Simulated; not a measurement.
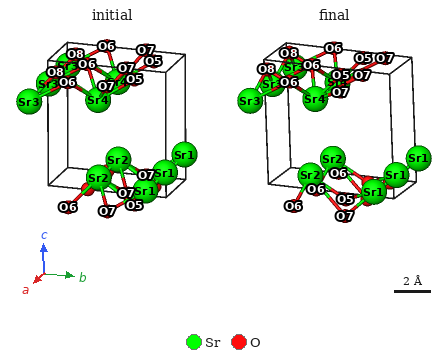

The structure of solid SrO (a generated structure, set up in P1) (coarse preliminary run) before (left) and after (right) a relaxation, at one scale.

Style: ball-and-stick. Shown: the cell of the calculation, repeated 2 × 1 × 1 with one cell outlined, slightly off an axis.

Computed with DFT PBE, scalar-relativistic, plane waves, PAW.

Input file:
```yaml
crystal:
  lattice:
    - [2.0478219436, -3.354103052, -0.0229332458]
    - [-5.9413698982, -3.2374229109, 0.1363313416]
    - [0.1456844942, 0.0356648621, -7.2686994673]
  atoms:
    - { symbol: Sr, position: [0.0007350316, -0.0082072068, 0.1991927708] }
    - { symbol: Sr, position: [0.4989401187, 0.5127324786, 0.1847235223] }
    - { symbol: Sr, position: [-0.0034921011, 0.0073853921, 0.8154400946] }
    - { symbol: Sr, position: [0.4822654401, 0.5068830857, 0.8025396158] }
    - { symbol: O, position: [0.5054920308, 0.8197044981, -0.0001877818] }
    - { symbol: O, position: [1.0053584789, 0.3368998101, 0.0032542112] }
    - { symbol: O, position: [0.9955014521, 0.6686969431, 0.0010461404] }
    - { symbol: O, position: [0.5151995489, 0.155904999, -0.0060085733] }
basis:
  ecutwfc: 420
kpoints:
  mp_grid: { grid: [6, 4, 4] }
hamiltonian:
  xc: pbe
scf:
  occupations: { method: gaussian, width: 0.2 }
  lower_state_search: "off"
output:
  forces: true
  stress: true
  eigenvalues: true
relax:
  adjacent_minimum: "off"
  f_tol: 0.025
  max_steps: 60
  cell: { stress_tol: 0.25 }
```

Command:
```bash
dft run input.yaml --threads 1 --pin off --max-ram 2048MiB --backend cpu --events-out ev --progress --plain --runs-dir out
```

Summarise the run.

The run was cut off at its time limit before the relaxation converged, so the last structure is only a point on the way. O7 moves most relative to the cell: 0.91 Å along [−1 3 −1]. By element the largest moves are O 0.91 Å, Sr 0.64 Å. Cell: a 3.930 → 3.978 Å (+1.2 %), b 6.768 → 7.167 Å (+5.9 %), c 7.270 → 7.268 Å (0.0 %), α 92.3° → 95.3°, β 89.3° → 87.0°, γ 92.8° → 97.0°. Volume +6.0 %. Some distances before and after: Sr2–O7 2.682 → 4.215 Å, Sr3–O5 2.804 → 4.251 Å, Sr1–O5 2.723 → 3.452 Å, Sr2–O7 (another image) 2.560 → 3.232 Å. Bonds break: Sr2–O7 (2.68 → 4.21 Å), Sr3–O5 (2.80 → 4.25 Å). Among the angles between lasting bonds that change: Sr2–O7–Sr4 131.2° → 86.9°, Sr2–O6–Sr4 128.8° → 156.4°, O5–Sr3–O8 118.4° → 92.9°. The space group stays P1 (No. 1). The energy falls by 309 meV per atom in 6 geometry steps. The largest force component goes from 0.53 to 1.6 eV/Å. The pressure goes from 1.46 to 1.52 GPa.

Time and hardware: the PBE cell relaxation behind this (8 atoms in its input) was stopped at its time limit after 6.7 min of wall time on one thread of Arm Neoverse V1, with a peak memory of 0.55 GiB. The host was shared, and the program was a development build.
